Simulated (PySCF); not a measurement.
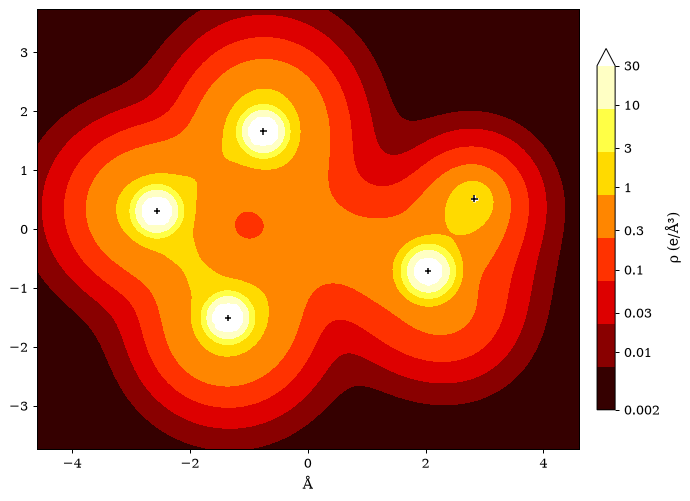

The total electron density on a plane through atoms (crosses mark nuclei in the plane).

Theory: PBE0/pcSseg-1, SCF density, gas phase, non-relativistic in PySCF.

Candidates:
A. C₅H₆O (SMILES C#CCCC=O)
B. H₈P₄Si₂ (SMILES [SiH3]P1PPP1[SiH3])

Which system is this?

Answer. Candidate B: H₈P₄Si₂ on the plane of atoms P3, P4 and P5, which holds Si, P and H. P–P (2.17 Å): ρ at the midpoint is about 0.87 e/Å³. P–P (2.26 Å): the density is about 0.74 e/Å³ at the midpoint.

Of two timed runs behind this (PBE0/pcSseg-1 NMR shielding), the shorter needed 13 s of wall time and the longer 26 s, on one thread of Arm Neoverse V1 or Intel Xeon Platinum 8581C. Shared hosts.
